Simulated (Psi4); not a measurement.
**C3H8S (SMILES CC(C)S) at M06-L/cc-pVDZ**

Aim: the energy change on altering one bond length of C3H8S at M06-L/cc-pVDZ, from 2 runs. 

The calculation is run with Psi4 1.11.

1 further run of the same task is left out (set aside as unsound or not needed).

**1. The molecule**

C3H8S has 12 atoms, charge 0, and is taken as a singlet. As SMILES, `CC(C)S`. The coordinates come from a PBE0-D4/def2-TZVP relaxation. This is one conformer, not always the lowest.

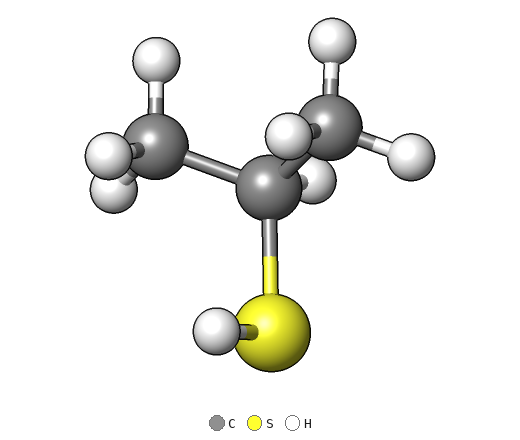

The structure, seen from a chosen angle (carbon grey, sulfur yellow, hydrogen white).

**2. A single-point energy at M06-L/cc-pVDZ**

Contents of calc.in:

```
memory 1600 mb

molecule {
  0 1
  C     -1.35720130     1.70698961    -1.21981821
  C      0.43312523    -0.49435235    -0.80143285
  C      1.88859229    -0.26286090     1.65880159
  S     -1.17862218    -3.52622895    -1.05881355
  H     -2.35497670     1.53200097    -3.01411317
  H     -2.76674802     1.79316112     0.28931707
  H     -0.31728502     3.49467052    -1.21377109
  H      1.77615358    -0.57920106    -2.37406293
  H      2.96535823     1.50271021     1.69754098
  H      0.59375195    -0.24623131     3.26960414
  H      3.19552688    -1.83624688     1.90824544
  H     -2.73197706    -3.18891284     0.92256429
  units bohr
  symmetry c1
}

set globals {
  basis                cc-pVDZ
  reference            rks
  puream               true
  e_convergence        1e-09
  d_convergence        1e-08
  scf_type             pk
  dft_radial_points    99
  dft_spherical_points 590
}

energy('m06-l')
```

Started as:

```
$ psi4 -n 1 calc.in calc.out
```

calc.out (excerpt; [...] marks lines left out):

```text
[...]
  Running in c1 symmetry.
[...]
  Nuclear repulsion =  170.634559838157713
[...]
  Multiplicity = 1
[...]
  Nalpha       = 21
  Nbeta        = 21
[...]
    Number of basis functions: 100
[...]
   @RKS iter   1:  -516.91293317748864   -1.05428e-01   8.36767e-03 DIIS/ADIIS
[...]
   @RKS iter  12:  -517.31557984883716   -3.06954e-12   3.47690e-09 DIIS
[...]
    Orbital Energies [Eh]
    ---------------------
    Doubly Occupied:
       1A    -88.529493     2A    -10.095391     3A    -10.056260
       4A    -10.056250     5A     -7.882896     6A     -5.794608
       7A     -5.790369     8A     -5.782289     9A     -0.785835
      10A     -0.669168    11A     -0.658545    12A     -0.543619
      13A     -0.429041    14A     -0.412020    15A     -0.385479
      16A     -0.358139    17A     -0.357107    18A     -0.321334
      19A     -0.309076    20A     -0.286708    21A     -0.206398
[...]
  @RKS Final Energy:  -517.31557984883716
   => Energetics <=
    Nuclear Repulsion Energy =            170.6345598381577133
    One-Electron Energy =               -1047.6509861954364169
    Two-Electron Energy =                 404.7047578616391093
    DFT Exchange-Correlation Energy =     -45.0039113531975019
    Empirical Dispersion Energy =           0.0000000000000000
    VV10 Nonlocal Energy =                  0.0000000000000000
    Total Energy =                       -517.3155798488371602
[...]
 Multipole Moments:
 ------------------------------------------------------------------------------------
     Multipole            Electronic (a.u.)      Nuclear  (a.u.)        Total (a.u.)
 ------------------------------------------------------------------------------------
 L = 1.  Multiply by 2.5417464519 to convert [e a0] to [Debye]
 Dipole X            :         -1.4030700            1.5106095            0.1075395
 Dipole Y            :         -5.7415074            6.3549007            0.6133933
 Dipole Z            :         -2.3462984            2.6446530            0.2983546
 Magnitude           :                                                    0.6905300
[...]
```

It took 92 s on 1 thread of Intel Xeon Platinum 8488C (Sapphire Rapids), shared host; peak memory 0.9 GiB.

**3. The distorted shape: energy and gradient at M06-L/cc-pVDZ**

Contents of c3h8s.inp:

```
memory 1.6 GB

molecule {
  0 1
  C     -2.02866635     1.74941018    -0.43355986
  C     -0.23833982    -0.45193178    -0.01517450
  C      1.21712724    -0.22044033     2.44505994
  S     -1.85008723    -3.48380838    -0.27255520
  H     -3.02644174     1.57442154    -2.22785482
  H     -3.43821306     1.83558169     1.07557542
  H     -0.98875006     3.53709109    -0.42751274
  H      1.77615358    -0.57920106    -2.37406293
  H      2.29389319     1.54513079     2.48379933
  H     -0.07771310    -0.20381074     4.05586249
  H      2.52406183    -1.79382630     2.69450379
  H     -3.40344210    -3.14649226     1.70882264
  units au
  symmetry c1
}

set {
  basis cc-pVDZ
  puream true
  e_convergence 1e-09
  d_convergence 1e-08
  scf_type pk
  dft_radial_points 99
  dft_spherical_points 590
}

E, wfn = gradient('m06-l', return_wfn=True)
oeprop(wfn, 'MULLIKEN_CHARGES', 'MAYER_INDICES', 'DIPOLE', title='M06-L')
```

Started as:

```
$ psi4 -i c3h8s.inp -o c3h8s.out -n 1
```

c3h8s.out (excerpt; [...] marks lines left out):

```text
[...]
  Running in c1 symmetry.
[...]
  Nuclear repulsion =  168.486986709013763
[...]
  Multiplicity = 1
[...]
  Nalpha       = 21
  Nbeta        = 21
[...]
    Number of basis functions: 100
[...]
   @RKS iter   1:  -516.79906107330612   -1.50961e-01   8.67575e-03 DIIS/ADIIS
[...]
   @RKS iter  13:  -517.24565655106846   -7.95808e-13   4.15890e-09 DIIS
[...]
    Orbital Energies [Eh]
    ---------------------
    Doubly Occupied:
       1A    -88.534535     2A    -10.133840     3A    -10.062364
       4A    -10.062353     5A     -7.887586     6A     -5.799475
       7A     -5.795098     8A     -5.786837     9A     -0.783378
      10A     -0.673495    11A     -0.663679    12A     -0.519421
      13A     -0.423290    14A     -0.412135    15A     -0.390081
      16A     -0.362054    17A     -0.360868    18A     -0.326344
      19A     -0.291079    20A     -0.270911    21A     -0.209370
[...]
  @RKS Final Energy:  -517.24565655106846
   => Energetics <=
    Nuclear Repulsion Energy =            168.4869867090137632
    One-Electron Energy =               -1043.2351289275411546
    Two-Electron Energy =                 402.3651771966355000
    DFT Exchange-Correlation Energy =     -44.8626915291765727
    Empirical Dispersion Energy =           0.0000000000000000
    VV10 Nonlocal Energy =                  0.0000000000000000
    Total Energy =                       -517.2456565510684641
[...]
  -Total Gradient:
     Atom            X                  Y                   Z
    ------   -----------------  -----------------  -----------------
       1       -0.012323425729     0.005140949379     0.008562662772
       2       -0.039944010821    -0.004053744257     0.042377457897
       3       -0.005144293384     0.000659953506     0.014982781485
       4       -0.005314764003     0.007411257899     0.011062057050
       5        0.002719371708    -0.000487486347     0.003234406506
       6        0.002854354335     0.001442437018    -0.004708436777
       7       -0.001051889149    -0.003873835205    -0.000262999971
       8        0.054971971034    -0.003318688093    -0.064271889694
       9       -0.002000388615    -0.003212730868    -0.001135912536
      10        0.004905010522     0.000209742741    -0.002907929416
      11       -0.002730042030     0.002818460264    -0.001612932232
      12        0.003096224027    -0.002825647819    -0.005423377275
[...]
```

It took 1.8 min on 1 thread of Intel Xeon Platinum 8488C (Sapphire Rapids), shared host; peak memory 0.9 GiB.

**4. What came out**

At M06-L/cc-pVDZ:

| quantity | value |
| --- | --- |
| first shape: total energy | -517.31558 Eh |
| first shape: dipole moment | 1.76 D |
| first shape: HOMO energy | -5.62 eV |
| first shape: LUMO energy | 0.42 eV |
| first shape: HOMO–LUMO gap | 6.03 eV |
| distorted shape: total energy | -517.24566 Eh |
| distorted shape: dipole moment | 2.04 D |
| distorted shape: HOMO energy | -5.70 eV |
| distorted shape: LUMO energy | -0.96 eV |
| distorted shape: HOMO–LUMO gap | 4.74 eV |
| distorted shape: largest force on an atom | 4.352 eV/Å |
| energy change with the C2–H8 bond stretched from 1.095 to 1.643 Å | 1.903 eV |

In words: With the C2–H8 bond stretched from 1.095 to 1.643 Å the energy rises by 1.90 eV (184 kJ/mol). The first shape isn't relaxed at this level, so the change isn't measured from a minimum.
